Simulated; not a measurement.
**Run report: ZnO, geometry relaxation (part 1 of 2)**

ZnO (20 atoms in the cell), computed with DFT r2SCAN, scalar-relativistic, plane waves, PAW.

The structure was built on a prototype by a generator; it need not be a known phase. The run did not end well. It belongs to a series of runs on one base structure; here: stacking ABACBABACB. Figures and captions count atoms from 1; the log counts them from 0 in places.

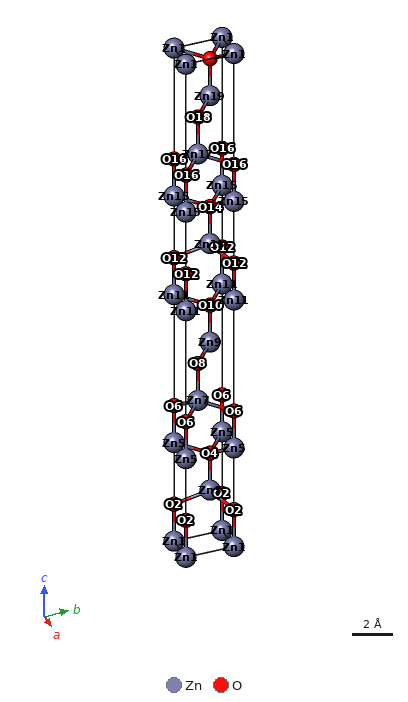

The input geometry (ball-and-stick view of the cell of the calculation, seen slightly off an axis; atoms are numbered from 1 in the order of the input).

Input file:
```yaml
crystal:
  lattice:
    - [3.2352036774, 0.0, 0.0]
    - [-1.6176018387, 2.801768571, 0.0]
    - [0.0, 0.0, 26.0571173437]
  atoms:
    - { symbol: Zn, position: [0.0, 0.0, 0.0] }
    - { symbol: O, position: [0.0, 0.0, 0.075] }
    - { symbol: Zn, position: [0.3333333333, 0.6666666667, 0.1] }
    - { symbol: O, position: [0.3333333333, 0.6666666667, 0.175] }
    - { symbol: Zn, position: [0.0, 0.0, 0.2] }
    - { symbol: O, position: [0.0, 0.0, 0.275] }
    - { symbol: Zn, position: [0.6666666667, 0.3333333333, 0.3] }
    - { symbol: O, position: [0.6666666667, 0.3333333333, 0.375] }
    - { symbol: Zn, position: [0.3333333333, 0.6666666667, 0.4] }
    - { symbol: O, position: [0.3333333333, 0.6666666667, 0.475] }
    - { symbol: Zn, position: [0.0, 0.0, 0.5] }
    - { symbol: O, position: [0.0, 0.0, 0.575] }
    - { symbol: Zn, position: [0.3333333333, 0.6666666667, 0.6] }
    - { symbol: O, position: [0.3333333333, 0.6666666667, 0.675] }
    - { symbol: Zn, position: [0.0, 0.0, 0.7] }
    - { symbol: O, position: [0.0, 0.0, 0.775] }
    - { symbol: Zn, position: [0.6666666667, 0.3333333333, 0.8] }
    - { symbol: O, position: [0.6666666667, 0.3333333333, 0.875] }
    - { symbol: Zn, position: [0.3333333333, 0.6666666667, 0.9] }
    - { symbol: O, position: [0.3333333333, 0.6666666667, 0.975] }
basis:
  ecutwfc: 500
kpoints:
  mp_grid: { grid: [12, 12, 2] }
hamiltonian:
  xc: r2scan
scf:
  occupations: { method: gaussian, width: 0.02 }
output:
  forces: true
  stress: true
  eigenvalues: true
  populations: true
relax:
  adjacent_minimum: "off"
  f_tol: 0.01
  max_steps: 45
  cell: { stress_tol: 0.05 }
```

Run as:
```bash
dft run input.yaml --threads 1 --pin off --max-ram 2560MiB --backend cpu --events-out ev --progress --plain --runs-dir out
```

Log:
```
Engine: dft, x86_64-unknown-linux-gnu
Pseudopotentials: kind: paw
Pseudopotential: Zn, paw, valence charge 12, recommended cutoff 500 eV (meta_gga), Zn.paw
Pseudopotential: O, paw, valence charge 6, recommended cutoff 500 eV (meta_gga), O.paw
Functional definition: r2SCAN
  parameter k0 = 0.174
  parameter k1 = 0.065
  parameter a1 = 4.9479
  exchange = r2scan_x(k0 = k0, k1 = k1, a1 = a1)
  correlation = r2scan_c
Crystal: 20 atoms, lattice volume = 236.189 Å³
Basis set: ecut = 500 eV, 5909 PW (Γ), exchange–correlation on 96×96×768 points (64 copies of the dense FFT grid, shifted against one another)
Bands: 110, of which v1, the nominal top of the filled ones, is band 90 counted from 1 (89 counted from 0)
Symmetry: 12 space group operations
Space group: P3m1 (ITA 156), of the structure as read, at distance tolerance 6.2e-5 Å
k-points: 38 of 288 (time reversal used)
Non-local potential: Zn, projectors of the file, l = 0: 2, l = 1: 2, l = 2: 3, l = 3: 1
Non-local potential: O, projectors of the file, l = 0: 2, l = 1: 2, l = 2: 1
PAW form: soft (Blöchl's): semilocal exchange-correlation on the pseudo side does not see the compensation charge
PAW frozen core: Zn, regenerated for the run's functional (the file was generated under x = pbe(κ = 0.804, μ = 0.2195149727645171), c = pbe(β = 0.06672455060314922))
PAW frozen core: O, regenerated for the run's functional (the file was generated under x = pbe(κ = 0.804, μ = 0.2195149727645171), c = pbe(β = 0.06672455060314922))
PAW one-centre angular grid: Zn, 590 points (default); XC on 261 of its mesh's 2673 points in the sphere
PAW one-centre angular grid: O, 302 points (default); XC on 160 Gauss nodes
Initial density: superposition of atomic densities (neutral atoms: chi_scale 0, normalization atom), corrected by the library's trained network
Initial wavefunctions: pseudopotential atomic-orbital guess
Functional: x = r2scan, c = r2scan; τ floored in thin density (d = 2e-4 eV/Å³)
SCF iter   1: F=—  HF=-38949.030899 eV  |F-HF|=—  |Δ(HF+E_count)|=         —  Δρ=2.02e-2  dr2=4.74e-1  dr2_τ=5.02e-1  ethr=1.77e-3  ⟨swp⟩=5.9  Hψ=15375  notcnv=0  defer=61
preconditioner: auto → Resta (q_TF=auto, 2.608 Å⁻¹)  ε∞=6.6  [insulator: Δε(μ)=1.318 eV  Ē_g=13.749 eV  σ=0.020 eV  W_gap=1.00  n_scr=86 (ndim 8)  ℏωp=32.4 eV  f_vac=0.023  D(μ)=0.00/eV (n_scr^D=0)  ε∞_Penn≈6.6]
SCF iter   2: F=—  HF=-38949.154171 eV  |F-HF|=—  |Δ(HF+E_count)|=   1.23e-1  Δρ=4.92e-3  dr2=4.79e-2  dr2_τ=3.41e-3  ethr=2.63e-4  ⟨swp⟩=2.4  Hψ=8192  notcnv=0  defer=505
SCF iter   3: F=—  HF=-38949.141339 eV  |F-HF|=—  |Δ(HF+E_count)|=   1.28e-2  Δρ=4.77e-3  dr2=2.77e-2  dr2_τ=1.06e-3  ethr=2.66e-5  ⟨swp⟩=2.0  Hψ=6971  notcnv=0  defer=505
SCF iter   4: F=—  HF=-38949.135184 eV  |F-HF|=—  |Δ(HF+E_count)|=   6.16e-3  Δρ=5.51e-4  dr2=6.82e-4  dr2_τ=1.39e-4  ethr=1.54e-5  ⟨swp⟩=2.9  Hψ=6899  notcnv=0  defer=505
SCF iter   5: F=—  HF=-38949.135545 eV  |F-HF|=—  |Δ(HF+E_count)|=   3.62e-4  Δρ=3.05e-4  dr2=1.56e-4  dr2_τ=1.04e-5  ethr=3.79e-7  ⟨swp⟩=2.3  Hψ=6329  notcnv=0  defer=505
SCF iter   6: F=—  HF=-38949.135640 eV  |F-HF|=—  |Δ(HF+E_count)|=   9.48e-5  Δρ=6.81e-5  dr2=1.05e-5  dr2_τ=2.65e-7  ethr=8.66e-8  ⟨swp⟩=2.0  Hψ=6701  notcnv=0  defer=505
SCF iter   7: F=—  HF=-38949.135824 eV  |F-HF|=—  |Δ(HF+E_count)|=   1.84e-4  Δρ=5.22e-5  dr2=3.61e-6  dr2_τ=1.04e-7  ethr=5.83e-9  ⟨swp⟩=2.0  Hψ=6845  notcnv=0  defer=505
SCF iter   8: F=—  HF=-38949.135823 eV  |F-HF|=—  |Δ(HF+E_count)|=   1.85e-6  Δρ=1.60e-5  dr2=5.71e-7  dr2_τ=2.72e-8  ethr=2.01e-9  ⟨swp⟩=2.0  Hψ=6727  notcnv=0  defer=505
SCF iter   9: F=—  HF=-38949.135823 eV  |F-HF|=—  |Δ(HF+E_count)|=   9.81e-8  Δρ=1.10e-5  dr2=2.40e-7  dr2_τ=3.23e-8  ethr=5.56e-11  ⟨swp⟩=11.0  Hψ=21822  notcnv=0
SCF iter  10: F=-38949.135823 eV  HF=-38949.135823 eV  |F-HF|=1.07e-8  |Δ(HF+E_count)|=   4.88e-8  Δρ=3.38e-6  dr2=1.88e-8  dr2_τ=3.57e-9  ethr=5.56e-11  ⟨swp⟩=2.0  Hψ=14814  notcnv=0
SCF 1 converged in 10 iterations: F = -38949.135823 eV  dr2 = 1.88e-8
  greatest PAW one-centre occupation: 0.987 electrons in one spin orbital (limit 2), on the Zn atom at site 14 (counted from 0), in its partial waves of l = 2
relax step   1: F+E_penalty+E_count = -38949.13582258 eV  Δ(F+E_penalty+E_count) = +0.000e0 eV  max|allowed force component| = 1.721e-1 eV/Å  Δτ_max = 0.0000 Å  P = -0.064 GPa  Ω = 236.189 Å³  (10 SCF iters, dr2 threshold 1.00e-7 eV, accepted)
Crystal: 20 atoms, lattice volume = 236.106 Å³
Initial density: handed on by an earlier stage of this run
Initial wavefunctions: those handed on with the density
iter 1 solved again at ethr=2.11e-7 eV; its pass at ethr=3.10e-3 eV (dr2=3.79e-4 eV) is discarded
SCF iter   1: F=—  HF=-38949.146085 eV  |F-HF|=—  |Δ(HF+E_count)|=         —  Δρ=6.53e-4  dr2=4.32e-4  dr2_τ=3.01e-3  ethr=2.11e-7  ⟨swp⟩=3.2  Hψ=19458  notcnv=0
preconditioner: auto → Resta (q_TF=auto, 2.608 Å⁻¹)  ε∞=6.7  [insulator: Δε(μ)=1.170 eV  Ē_g=13.547 eV  σ=0.020 eV  W_gap=1.00  n_scr=86 (ndim 8)  ℏωp=32.4 eV  f_vac=0.025  D(μ)=0.00/eV (n_scr^D=0)  ε∞_Penn≈6.7]
SCF iter   2: F=—  HF=-38949.147687 eV  |F-HF|=—  |Δ(HF+E_count)|=   1.60e-3  Δρ=3.61e-4  dr2=1.27e-4  dr2_τ=4.05e-6  ethr=2.11e-7  ⟨swp⟩=2.0  Hψ=8340  notcnv=0
SCF iter   3: F=—  HF=-38949.147683 eV  |F-HF|=—  |Δ(HF+E_count)|=   3.49e-6  Δρ=7.29e-5  dr2=1.15e-5  dr2_τ=1.31e-6  ethr=7.03e-8  ⟨swp⟩=2.7  Hψ=7878  notcnv=0
SCF iter   4: F=—  HF=-38949.147687 eV  |F-HF|=—  |Δ(HF+E_count)|=   3.86e-6  Δρ=4.13e-5  dr2=2.83e-6  dr2_τ=2.31e-7  ethr=1.11e-9  ⟨swp⟩=8.2  Hψ=21390  notcnv=0
SCF iter   5: F=-38949.147687 eV  HF=-38949.147687 eV  |F-HF|=1.04e-7  |Δ(HF+E_count)|=   2.24e-7  Δρ=1.69e-5  dr2=6.80e-7  dr2_τ=2.46e-8  ethr=1.11e-9  ⟨swp⟩=5.2  Hψ=16959  notcnv=0
SCF 2 converged in 5 iterations: F = -38949.147687 eV  dr2 = 6.80e-7
relax step   2: F+E_penalty+E_count = -38949.14768703 eV  Δ(F+E_penalty+E_count) = -1.186e-2 eV  max|allowed force component| = 1.146e-1 eV/Å  Δτ_max = 0.0031 Å  P = -0.038 GPa  Ω = 236.106 Å³  energy of the carried Pulay correction = +5.307e-5 eV  (5 SCF iters, dr2 threshold 2.00e-6 eV, accepted)
Crystal: 20 atoms, lattice volume = 235.973 Å³
Basis set: ecut = 500 eV, 5933 PW (Γ), exchange–correlation on 96×96×768 points (64 copies of the dense FFT grid, shifted against one another)
iter 1 solved again at ethr=1.08e-7 eV; its pass at ethr=3.10e-3 eV (dr2=1.95e-4 eV) is discarded
SCF iter   1: F=—  HF=-38949.152570 eV  |F-HF|=—  |Δ(HF+E_count)|=         —  Δρ=4.61e-4  dr2=2.58e-4  dr2_τ=2.14e-3  ethr=1.08e-7  ⟨swp⟩=3.2  Hψ=20827  notcnv=0
preconditioner: auto → Resta (q_TF=auto, 2.608 Å⁻¹)  ε∞=6.7  [insulator: Δε(μ)=1.165 eV  Ē_g=13.553 eV  σ=0.020 eV  W_gap=1.00  n_scr=86 (ndim 8)  ℏωp=32.4 eV  f_vac=0.026  D(μ)=0.00/eV (n_scr^D=0)  ε∞_Penn≈6.7]
SCF iter   2: F=—  HF=-38949.153736 eV  |F-HF|=—  |Δ(HF+E_count)|=   1.17e-3  Δρ=2.17e-4  dr2=5.78e-5  dr2_τ=4.12e-6  ethr=1.08e-7  ⟨swp⟩=2.0  Hψ=7600  notcnv=0
SCF iter   3: F=—  HF=-38949.153738 eV  |F-HF|=—  |Δ(HF+E_count)|=   2.05e-6  Δρ=6.44e-5  dr2=8.40e-6  dr2_τ=8.61e-7  ethr=3.21e-8  ⟨swp⟩=2.1  Hψ=7323  notcnv=0
SCF iter   4: F=-38949.153738 eV  HF=-38949.153739 eV  |F-HF|=7.80e-7  |Δ(HF+E_count)|=   9.30e-7  Δρ=3.19e-5  dr2=1.78e-6  dr2_τ=1.06e-7  ethr=1.11e-9  ⟨swp⟩=8.1  Hψ=21119  notcnv=0
SCF 3 converged in 4 iterations: F = -38949.153738 eV  dr2 = 1.78e-6
relax step   3: F+E_penalty+E_count = -38949.15373833 eV  Δ(F+E_penalty+E_count) = -6.051e-3 eV  max|allowed force component| = 4.194e-2 eV/Å  Δτ_max = 0.0021 Å  P = +0.027 GPa  Ω = 235.973 Å³  energy of the carried Pulay correction = +1.381e-4 eV  (4 SCF iters, dr2 threshold 2.00e-6 eV, accepted)
Crystal: 20 atoms, lattice volume = 235.995 Å³
Basis set: ecut = 500 eV, 5921 PW (Γ), exchange–correlation on 96×96×768 points (64 copies of the dense FFT grid, shifted against one another)
iter 1 solved again at ethr=9.76e-7 eV; its pass at ethr=3.10e-3 eV (dr2=1.76e-3 eV) is discarded
SCF iter   1: F=—  HF=-38949.154105 eV  |F-HF|=—  |Δ(HF+E_count)|=         —  Δρ=1.30e-3  dr2=1.74e-3  dr2_τ=1.03e-2  ethr=9.76e-7  ⟨swp⟩=2.9  Hψ=17094  notcnv=0
preconditioner: auto → Resta (q_TF=auto, 2.608 Å⁻¹)  ε∞=6.7  [insulator: Δε(μ)=1.165 eV  Ē_g=13.551 eV  σ=0.020 eV  W_gap=1.00  n_scr=86 (ndim 8)  ℏωp=32.4 eV  f_vac=0.026  D(μ)=0.00/eV (n_scr^D=0)  ε∞_Penn≈6.7]
SCF iter   2: F=—  HF=-38949.155127 eV  |F-HF|=—  |Δ(HF+E_count)|=   1.02e-3  Δρ=5.91e-4  dr2=3.48e-4  dr2_τ=1.71e-5  ethr=9.69e-7  ⟨swp⟩=2.1  Hψ=8362  notcnv=0
SCF iter   3: F=—  HF=-38949.155097 eV  |F-HF|=—  |Δ(HF+E_count)|=   2.93e-5  Δρ=9.46e-5  dr2=1.22e-5  dr2_τ=1.40e-6  ethr=1.94e-7  ⟨swp⟩=2.1  Hψ=6618  notcnv=0
SCF iter   4: F=—  HF=-38949.155305 eV  |F-HF|=—  |Δ(HF+E_count)|=   2.07e-4  Δρ=4.49e-5  dr2=3.17e-6  dr2_τ=1.66e-7  ethr=6.81e-9  ⟨swp⟩=2.0  Hψ=7277  notcnv=0
SCF iter   5: F=—  HF=-38949.155305 eV  |F-HF|=—  |Δ(HF+E_count)|=   6.26e-7  Δρ=2.55e-5  dr2=1.07e-6  dr2_τ=3.41e-8  ethr=1.76e-9  ⟨swp⟩=2.0  Hψ=7220  notcnv=0
SCF iter   6: F=—  HF=-38949.155305 eV  |F-HF|=—  |Δ(HF+E_count)|=   4.03e-7  Δρ=6.36e-6  dr2=1.12e-7  dr2_τ=3.74e-9  ethr=5.95e-10  ⟨swp⟩=2.0  Hψ=7220  notcnv=0
SCF iter   7: F=-38949.155305 eV  HF=-38949.155305 eV  |F-HF|=1.93e-8  |Δ(HF+E_count)|=   3.34e-8  Δρ=4.13e-6  dr2=3.06e-8  dr2_τ=4.18e-9  ethr=6.11e-11  ⟨swp⟩=5.1  Hψ=15421  notcnv=0
SCF 4 converged in 7 iterations: F = -38949.155305 eV  dr2 = 3.06e-8
```

The r2SCAN cell relaxation behind this (20 atoms in its input) was stopped at its time limit after 14 min of wall time on one thread of Intel Xeon at 2.7 GHz, with a peak memory of 1.4 GiB. The host was shared, so the time is rough. The program was a development build.
